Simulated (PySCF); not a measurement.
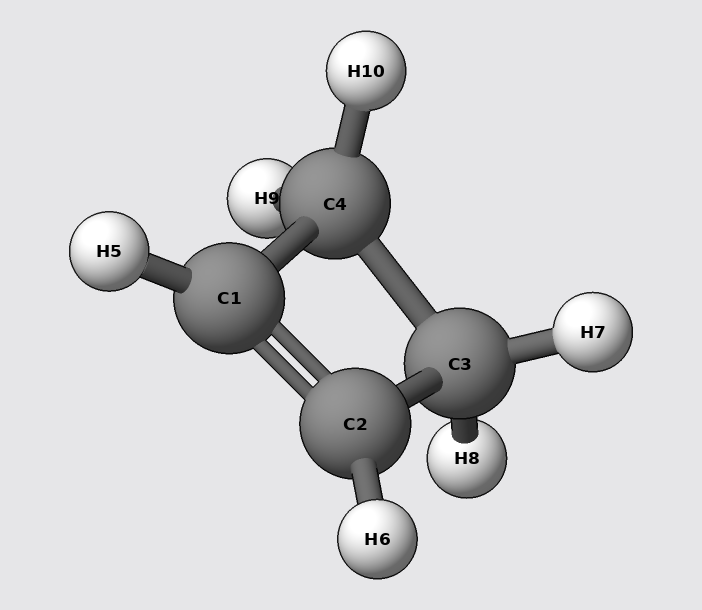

The questions are on isotropic NMR shieldings of the C atoms. Geometry: a distorted geometry made from a computed GFN2-xTB structure, not a minimum. Properties computed with GIAO PBE0/pcSseg-1 NMR shielding, non-relativistic, gas phase (PySCF 2.14.0).

List the isotropic NMR shieldings of the C atoms.

```
atom  σ (ppm)
  C1     36.7
  C2     40.0
  C3    159.1
  C4    154.5
```

Run time: the PBE0/pcSseg-1 NMR shielding run behind this (10 atoms in its input) took 5.7 s (wall time) on one thread (processor not recorded).
